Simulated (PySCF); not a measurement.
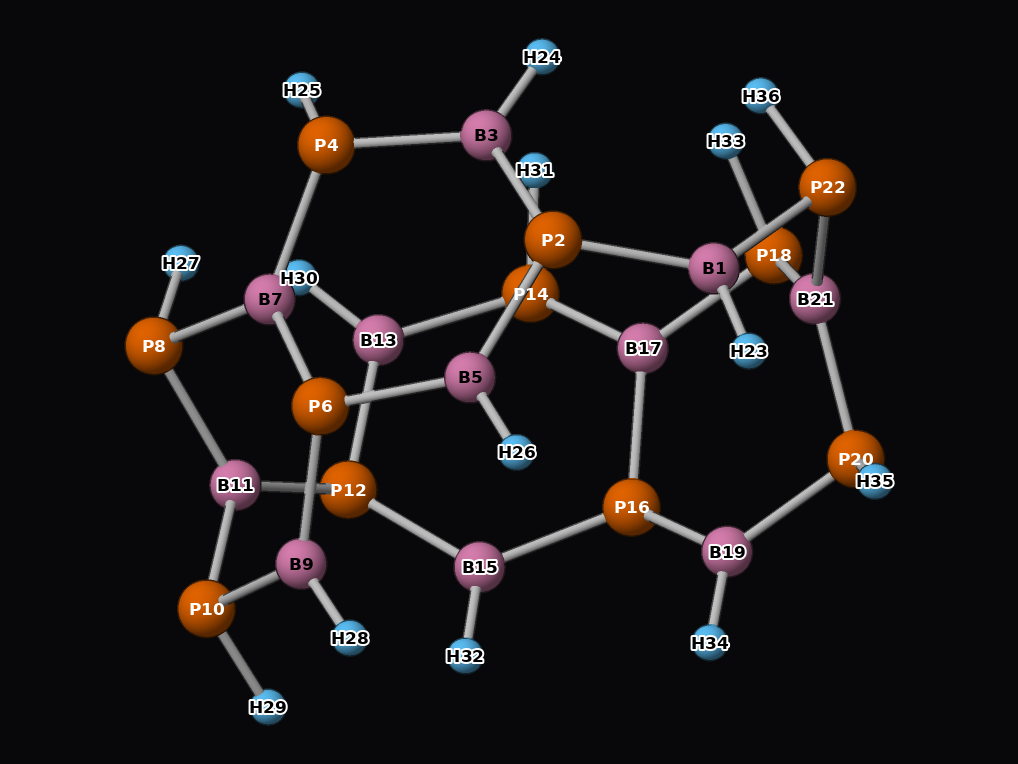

The questions are on IAO charges. The geometry was computed by an optimisation with GFN2-xTB. No frequency run is at hand to confirm it as a minimum. Properties computed with PBE0/6-31G*, gas phase (PySCF 2.14.0).

> Which atom carries the highest charge (most positive or least negative)?

P2, P16 (0.41 e).

> And the lowest?

B17 (−0.42 e).

Give the IAO charges atom by atom.

| atom | value (e) |
| --- | --- |
| B1 | −0.29 |
| P2 | 0.41 |
| B3 | −0.36 |
| P4 | 0.32 |
| B5 | −0.34 |
| P6 | 0.40 |
| B7 | −0.40 |
| P8 | 0.22 |
| B9 | −0.30 |
| P10 | 0.24 |
| B11 | −0.33 |
| P12 | 0.38 |
| B13 | −0.35 |
| P14 | 0.32 |
| B15 | −0.34 |
| P16 | 0.41 |
| B17 | −0.42 |
| P18 | 0.27 |
| B19 | −0.33 |
| P20 | 0.29 |
| B21 | −0.36 |
| P22 | 0.23 |
| H23 | 0.05 |
| H24 | 0.05 |
| H25 | 0.00 |
| H26 | 0.05 |
| H27 | −0.01 |
| H28 | 0.05 |
| H29 | 0.00 |
| H30 | 0.05 |
| H31 | 0.00 |
| H32 | 0.05 |
| H33 | −0.01 |
| H34 | 0.06 |
| H35 | 0.01 |
| H36 | −0.02 |

The geometry is semi-empirical. Around B, P such bond lengths and angles can be off by a tenth of an ångström or more and by several degrees, and values that hang on the shape move with them.

The PySCF run behind this (36 atoms in its input) took 47 s on 2 threads of Arm Neoverse V2, with a peak memory of 1.5 GiB. The host was shared, so the time is rough.
